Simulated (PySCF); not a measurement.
# C4H4F2O: a tour of settings, part 2 of 2

PySCF 2.14.0. Atoms count from 0. Earlier steps stand in the parts before.

## Step 4: Indirect couplings: CAM-B3LYP/6-31G*

What the job is given:

```
{"job": {"kind": "j", "xc": "CAM-B3LYP", "basis": "6-31G*"}, "charge": 0, "multiplicity": 1}
C      1.817790    -0.149596    -0.284412
O      0.912470     0.940806    -0.157059
C     -0.361614     0.616595    -0.083526
C     -1.625620     0.930945     0.019831
F     -2.570610     1.852672     0.104923
C     -1.343662    -0.515240    -0.004898
F     -1.414147    -1.236573     1.180342
H      2.804595     0.250750    -0.062343
H      1.802291    -0.544925    -1.303663
H      1.573902    -0.947896     0.419586
H     -1.589971    -1.194867    -0.814824
```

Level: CAM-B3LYP/6-31G* indirect spin-spin coupling, non-relativistic, gas phase.

The program printed:

```text
coarse grid: 10088 points
cycle   1  E = -429.3508597272  dE =  1.416e+00  |g| = 8.145e-01  |ddm| = 3.331e+00
cycle   2  E = -429.2764334599  dE =  7.443e-02  |g| = 1.089e+00  |ddm| = 1.409e+00
cycle   3  E = -429.4702785120  dE = -1.938e-01  |g| = 5.873e-02  |ddm| = 8.577e-01
cycle   4  E = -429.4709473564  dE = -6.688e-04  |g| = 3.054e-02  |ddm| = 7.182e-02
cycle   5  E = -429.4711302131  dE = -1.829e-04  |g| = 1.295e-02  |ddm| = 3.562e-02
cycle   6  E = -429.4711677005  dE = -3.749e-05  |g| = 2.631e-03  |ddm| = 1.519e-02
cycle   7  E = -429.4711694360  dE = -1.736e-06  |g| = 7.717e-04  |ddm| = 3.185e-03
final grid: 100736 points
cycle   8  E = -429.4391499614  dE = -1.380e-05  |g| = 5.063e-03  |ddm| = 1.220e-02
cycle   9  E = -429.4391480865  dE =  1.875e-06  |g| = 6.333e-03  |ddm| = 8.499e-03
cycle  10  E = -429.4391547382  dE = -6.652e-06  |g| = 4.169e-04  |ddm| = 4.799e-03
cycle  11  E = -429.4391547735  dE = -3.531e-08  |g| = 1.182e-04  |ddm| = 3.882e-04
cycle  12  E = -429.4391547768  dE = -3.304e-09  |g| = 3.859e-05  |ddm| = 1.512e-04
cycle  13  E = -429.4391547771  dE = -3.038e-10  |g| = 1.173e-05  |ddm| = 3.824e-05
converged SCF energy = -429.4391547771

Indirect spin-spin couplings (Hz)
  i      j    bonds     total        FC       PSO       DSO        SD
  0 C    1 O    1      8.156     9.963    -1.687    -0.120         -
  0 C    2 C    2     -1.871    -1.660    -0.197    -0.014         -
  0 C    3 C    3      6.542     6.588     0.039    -0.084         -
  0 C    4 F    4      1.813     2.163    -0.063    -0.288     0.002
  0 C    5 C    3      4.552     4.604    -0.065     0.013         -
  0 C    7 H    1    153.178   152.348     0.087     0.743         -
  0 C    8 H    1    153.042   152.172     0.096     0.774         -
  0 C    9 H    1    153.876   153.002     0.067     0.807         -
  1 O    2 C    1     11.792     8.207     3.758    -0.174         -
  1 O    3 C    2     -5.835    -8.032     2.161     0.036         -
  1 O    4 F    3     -3.194    -4.614     3.799     0.126    -2.505
  1 O    5 C    2      1.316     0.915     0.375     0.026         -
  1 O    6 F    3     -4.975    -2.072    -2.479     0.099    -0.523
  1 O    7 H    2    -11.455   -10.853    -0.657     0.054         -
  1 O    8 H    2     -2.501    -2.096    -0.514     0.110         -
  1 O    9 H    2     -1.064    -0.633    -0.544     0.113         -
  1 O   10 H    3     -1.359    -1.500    -0.024     0.164         -
  2 C    3 C    1     82.704    83.769    -1.426     0.361         -
  2 C    4 F    2     -7.489    11.211   -23.900    -0.328     5.529
  2 C    5 C    1     23.245    24.056    -1.120     0.309         -
  2 C    6 F    2     28.826    24.369     2.436     0.016     2.004
  2 C    7 H    3     10.872    11.187     0.216    -0.532         -
  2 C    8 H    3     -0.111     0.038    -0.120    -0.029         -
  2 C    9 H    3      3.427     3.464    -0.234     0.197         -
  2 C   10 H    2     -3.732    -3.608     0.063    -0.187         -
  3 C    4 F    1   -289.451  -279.635    -7.189     1.050    -3.677
  3 C    5 C    1     38.969    40.213    -1.560     0.315         -
  3 C    6 F    2     35.720    35.547    -1.157    -0.007     1.336
  3 C    7 H    4      0.711     0.772     0.303    -0.365         -
  3 C    8 H    4      0.373     0.444     0.164    -0.235         -
  3 C   10 H    2     -4.666    -4.509     0.050    -0.207         -
  4 F    5 C    2     18.505    17.745     1.235    -0.248    -0.226
  4 F    6 F    3     74.185    30.354    40.691    -0.819     3.959
  4 F    7 H    5     -1.085    -0.231     0.231    -1.007    -0.076
  4 F    9 H    5     -0.425     0.326     0.343    -0.978    -0.116
  4 F   10 H    3     -2.235    -1.209     0.346    -1.245    -0.127
  5 C    6 F    1   -248.589  -276.216    14.462     0.953    12.212
  5 C    8 H    4     -0.188    -0.167    -0.098     0.077         -
  5 C   10 H    1    210.647   209.884    -0.511     1.274         -
  6 F    7 H    5     -0.580    -0.207     0.445    -0.850     0.031
  6 F    8 H    5      0.980     1.126     0.446    -0.507    -0.086
  6 F    9 H    5      1.664     1.608    -0.830     0.933    -0.047
  6 F   10 H    2     98.747    98.972     3.566    -0.898    -2.894
  7 H    8 H    2    -13.422   -12.155     1.307    -2.574         -
  7 H    9 H    2    -14.163   -12.881     1.221    -2.503         -
  7 H   10 H    5     -0.574    -0.050     0.717    -1.242         -
  8 H    9 H    2    -11.807   -10.637     1.172    -2.342         -
  8 H   10 H    5      0.365     0.256    -0.373     0.482         -
```

Wall time 12 s (1 thread of Arm Neoverse V2, shared host); peak memory 0.57 GiB.

This basis has no tight s functions, so the Fermi-contact terms are rough.

Beyond four bonds or across contacts, the largest of 1 Hz or more: F6–H9 1.7 Hz, F4–H7 -1.1 Hz.

A choice of the couplings up to four bonds, sorted by the number of bonds, with means over like pairs; isotopes 13C, 19F, 1H, 17O:

```csv
pair,bonds,J (Hz),Fermi contact (Hz),dihedral (°)
C3–F4,1,-289.5,-279.6,–
C5–F6,1,-248.6,-276.2,–
C5–H10,1,210.6,209.9,–
C0–H7,1,153.4,152.5,–
C2–C3,1,82.7,83.8,–
C3–C5,1,39.0,40.2,–
C2–C5,1,23.2,24.1,–
O1–C2,1,11.8,8.2,–
C0–O1,1,8.2,10.0,–
F6–H10,2,98.7,99.0,–
C3–F6,2,35.7,35.5,–
C2–F6,2,28.8,24.4,–
F4–C5,2,18.5,17.7,–
H7–H8,2,-13.1,-11.9,–
C2–F4,2,-7.5,11.2,–
O1–C3,2,-5.8,-8.0,–
O1–H7,2,-5.0,-4.5,–
C3–H10,2,-4.7,-4.5,–
F4–F6,3,74.2,30.4,-75
C0–C3,3,6.5,6.6,-179
O1–F6,3,-5.0,-2.1,71
C2–H7,3,4.7,4.9,–
C0–C5,3,4.6,4.6,5
O1–F4,3,-3.2,-4.6,2
F4–H10,3,-2.2,-1.2,70
O1–H10,3,-1.4,-1.5,-72
C0–F4,4,1.8,2.2,–
```

Means hide unlike values in this fixed geometry: O1–H7 from -11.5 to -1.1 Hz; C2–H7 from -0.1 to 10.9 Hz. They hold only if the pairs exchange fast.

The spin-dipole term was solved for some atoms only; pairs without it lack that part.

The response was solved for the nuclei of C, F, H alone, so couplings that need other nuclei can be missing.

Quadrupole couplings from the field gradients of the same density:

```csv
atom,isotope,eQq/h (MHz),η
O1,17O,-10.5,0.75
```

Shifts (PBE0/pcSseg-1, scaled to CDCl3) and these couplings together give the proton spectrum at 400 MHz below.

¹H NMR δ 5.19 (dd, J = 98.7, 2.2 Hz, 1H), 3.92 (s, 3H).

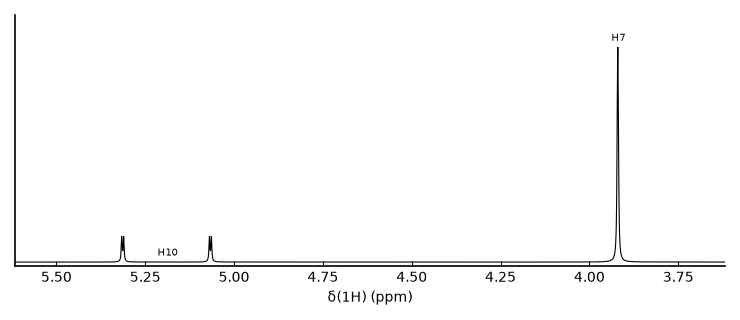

Simulated proton spectrum at 400 MHz, by exact diagonalisation of each spin system; lines 1.2 Hz wide, exchangeable protons uncoupled.

## Step 5: NMR shieldings: PBE0/6-311G** in chloroform

Settings changed since step 4:

```diff
@@ -1,2 +1,2 @@
-{"job": {"kind": "j", "xc": "CAM-B3LYP", "basis": "6-31G*"}, "charge": 0, "multiplicity": 1}
+{"job": {"kind": "nmr", "xc": "PBE0", "basis": "6-311G**", "solvent": "chloroform", "pop": true, "scf": {"guess": "huckel"}}, "charge": 0, "multiplicity": 1}
 C      1.817790    -0.149596    -0.284412
```

With the program's defaults for keys left out, this is: GIAO PBE0/6-311G** NMR shielding, non-relativistic, IEF-PCM chloroform.

The program printed:

```text
final grid: 100736 points
cycle   1  E = -421.2896408002  dE =  4.971e+00  |g| = 6.801e+00  |ddm| = 5.852e+00
cycle   2  E = -410.2038228600  dE =  1.109e+01  |g| = 7.762e+00  |ddm| = 6.865e+01
cycle   3  E = -428.0772315152  dE = -1.787e+01  |g| = 2.238e+00  |ddm| = 6.903e+01
cycle   4  E = -428.6545194182  dE = -5.773e-01  |g| = 1.758e+00  |ddm| = 2.672e+00
cycle   5  E = -429.2478979543  dE = -5.934e-01  |g| = 4.109e-01  |ddm| = 1.481e+00
cycle   6  E = -429.2602788852  dE = -1.238e-02  |g| = 3.156e-01  |ddm| = 4.528e-01
cycle   7  E = -429.2813916551  dE = -2.111e-02  |g| = 4.631e-02  |ddm| = 2.491e-01
cycle   8  E = -429.2818231902  dE = -4.315e-04  |g| = 1.725e-02  |ddm| = 4.582e-02
cycle   9  E = -429.2818711488  dE = -4.796e-05  |g| = 4.903e-03  |ddm| = 1.152e-02
cycle  10  E = -429.2818758856  dE = -4.737e-06  |g| = 1.111e-03  |ddm| = 3.625e-03
cycle  11  E = -429.2818761372  dE = -2.516e-07  |g| = 5.288e-04  |ddm| = 1.273e-03
cycle  12  E = -429.2818761911  dE = -5.390e-08  |g| = 1.286e-04  |ddm| = 5.015e-04
cycle  13  E = -429.2818761944  dE = -3.362e-09  |g| = 4.918e-05  |ddm| = 1.368e-04
cycle  14  E = -429.2818761949  dE = -4.492e-10  |g| = 3.156e-06  |ddm| = 4.216e-05
converged SCF energy = -429.2818761949

GIAO shielding tensors (ppm)
atom      isotropic    diamagn.    paramagn.     s11        s22        s33       span
  0 C      130.673     247.072    -116.398    100.124    103.207    188.689     88.565
  1 O      263.626     391.062    -127.436    151.726    309.446    329.704    177.978
  2 C       75.158     254.323    -179.165     -0.630    102.738    123.367    123.997
  3 C       72.270     255.325    -183.055      8.417     81.985    126.409    117.992
  4 F      349.693     469.314    -119.620    233.900    350.705    464.475    230.575
  5 C      111.861     247.557    -135.696     69.519     89.784    176.281    106.762
  6 F      323.798     471.365    -147.568    252.535    290.697    428.162    175.627
  7 H       27.913      28.934      -1.021     24.189     25.899     33.652      9.463
  8 H       27.977      29.622      -1.645     24.826     25.546     33.560      8.734
  9 H       27.937      30.209      -2.272     24.505     26.859     32.446      7.941
 10 H       26.554      29.285      -2.731     21.720     26.623     31.318      9.598
```

Run time: 13 s. Hardware: 1 thread of Arm Neoverse V2, shared host; peak memory 0.77 GiB.

This run: σ C3 72.3, C2 75.2, C5 111.9, C0 130.7, H10 26.55, H7 27.94 ppm (means over like atoms).

## Step 6: Shielding tensors: PBE0/MINI

Settings changed since step 5:

```diff
@@ -1,2 +1,2 @@
-{"job": {"kind": "nmr", "xc": "PBE0", "basis": "6-311G**", "solvent": "chloroform", "pop": true, "scf": {"guess": "huckel"}}, "charge": 0, "multiplicity": 1}
+{"job": {"kind": "nmr", "xc": "PBE0", "basis": "MINI", "pop": true}, "charge": 0, "multiplicity": 1}
 C      1.817790    -0.149596    -0.284412
```

With the program's defaults for keys left out, this is: GIAO PBE0/MINI NMR shielding, non-relativistic, gas phase.

The program printed:

```text
coarse grid: 10088 points
cycle   1  E = -425.8643302899  dE =  1.612e+00  |g| = 5.621e-01  |ddm| = 5.258e+00
cycle   2  E = -425.7627067796  dE =  1.016e-01  |g| = 8.738e-01  |ddm| = 2.232e+00
cycle   3  E = -425.9788831633  dE = -2.162e-01  |g| = 7.354e-02  |ddm| = 1.314e+00
cycle   4  E = -425.9797551044  dE = -8.719e-04  |g| = 5.687e-02  |ddm| = 2.366e-01
cycle   5  E = -425.9808528159  dE = -1.098e-03  |g| = 1.122e-02  |ddm| = 1.114e-01
cycle   6  E = -425.9808935574  dE = -4.074e-05  |g| = 1.406e-03  |ddm| = 1.953e-02
cycle   7  E = -425.9808941727  dE = -6.153e-07  |g| = 4.184e-04  |ddm| = 2.895e-03
final grid: 100736 points
cycle   8  E = -426.0384660401  dE = -1.049e-05  |g| = 4.155e-03  |ddm| = 1.818e-02
cycle   9  E = -426.0384657093  dE =  3.308e-07  |g| = 4.359e-03  |ddm| = 1.335e-02
cycle  10  E = -426.0384716025  dE = -5.893e-06  |g| = 4.169e-04  |ddm| = 6.936e-03
cycle  11  E = -426.0384716596  dE = -5.712e-08  |g| = 2.820e-05  |ddm| = 7.310e-04
cycle  12  E = -426.0384716599  dE = -2.467e-10  |g| = 1.695e-05  |ddm| = 8.461e-05
converged SCF energy = -426.0384716599

GIAO shielding tensors (ppm)
atom      isotropic    diamagn.    paramagn.     s11        s22        s33       span
  0 C      162.309     240.679     -78.370    137.645    140.558    208.724     71.078
  1 O      321.471     371.234     -49.763    165.409    376.573    422.431    257.022
  2 C      136.823     245.382    -108.560     68.306    164.386    177.776    109.470
  3 C      140.775     258.853    -118.078     85.682    162.182    174.461     88.779
  4 F      373.437     455.321     -81.883    256.415    290.091    573.806    317.390
  5 C      164.691     242.648     -77.957    128.401    134.111    231.562    103.161
  6 F      382.491     457.891     -75.400    347.585    382.867    417.021     69.435
  7 H       26.676      26.086       0.591     21.652     24.154     34.223     12.571
  8 H       26.977      24.818       2.159     22.610     24.620     33.700     11.089
  9 H       27.058      23.736       3.322     21.907     26.754     32.512     10.605
 10 H       25.952      25.404       0.548     20.945     23.400     33.510     12.566
```

It took 2.4 s on 1 thread of Arm Neoverse V2, shared host.

This run: δ C2 89.9, C3 86.0, C0 64.4, C5 62.0, H10 4.77, H7 3.82 ppm (means over like atoms).

## Step 7: Side by side: NMR shifts

Isotropic shieldings (ppm) of some atoms, chosen among heavy atoms and hydrogens apart, means over like atoms, with basis size and wall time:

```csv
run,C3,C2,C5,H10,H7,O1,F6,functions,time
PBE0/pcSseg-1,66.2,70.9,107.9,26.33,27.67,260.7,311.3,139,9.8 s
PBE0/6-311G** in chloroform,72.3,75.2,111.9,26.55,27.94,263.6,323.8,150,13 s
PBE0/MINI,140.8,136.8,164.7,25.95,26.90,321.5,382.5,39,2.4 s
```

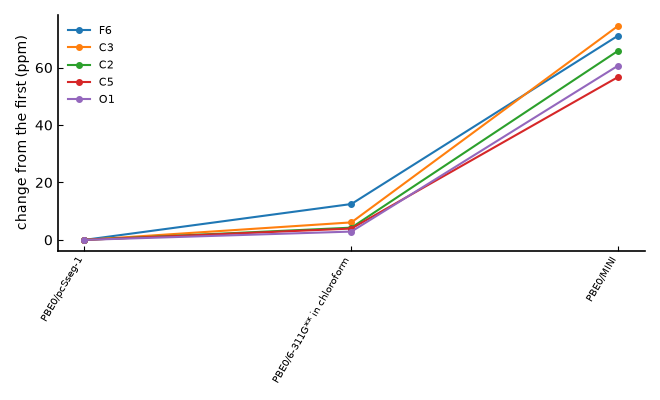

How five of the tabulated atoms move from run to run.

## Step 8: What came out

What follows sums up all 2 parts.

```
                                                              quantity                                            value
                                ¹³C shifts against TMS (PBE0/pcSseg-1)                     120.8, 116.0, 79.0, 60.1 ppm
¹H shifts against TMS (PBE0/pcSseg-1, means over atoms taken as alike)                                   5.39, 4.04 ppm
                                ¹⁷O shifts against H2O (PBE0/pcSseg-1)                                         75.3 ppm
                              ¹⁹F shifts against CFCl3 (PBE0/pcSseg-1)                               -140.4, -169.0 ppm
                                       lowest singlet (PBE0/def2-SVPD)                      6.35 eV (195 nm), f = 0.022
                              brightest single state of those computed                      state 2, 7.26 eV, f = 0.065
                                                        lowest triplet                                          5.12 eV
                      largest coupling of the table (CAM-B3LYP/6-31G*)                         ¹J(C,F) C3–F4, -289.5 Hz
                    range of the shielding of F6 (minimal bases aside)                               311.3 to 323.8 ppm
                                         property runs in this session  5, of which 0 failed and 1 gave unsound results
```

**Reading.** Single values in the summary come from the first sound run of each kind (PBE0/pcSseg-1; PBE0/def2-SVPD; CAM-B3LYP/6-31G*), which need not be the best level. The most deshielded hydrogen is H10 (hydrogen on a three-membered-ring carbon bearing a halogen), at 5.39 ppm: its carbon carries F, hence the downfield position. At PBE0/pcSseg-1: The largest span, 240 ppm, is at F4, where the paramagnetic term is -130 ppm. The first singlet state (HOMO→LUMO 0.94) lies at 6.35 eV and is weak; of the 6 states computed, the strongest absorption comes from state 2 at 7.26 eV. The lowest triplet lies 1.23 eV below the lowest singlet (triplets in Tamm-Dancoff, singlets in full TDDFT). Of the pairs tabulated at CAM-B3LYP/6-31G*, C3–F4 couples most strongly (-289.5 Hz; Fermi contact -279.6 Hz). Couplings across rotatable bonds belong to this one conformer; where others are populated, the observed values are averages. Density functionals describe couplings to fluorine poorly, F–F couplings above all, so those rows are rough. Leaving out the minimal-basis runs, which are unusable for shieldings: In ppm, F6 moves most: its shielding spreads over 12.5 ppm, from 311.3 (PBE0/pcSseg-1) to 323.8 (PBE0/6-311G** in chloroform). Couplings from bases without tight functions are rough.
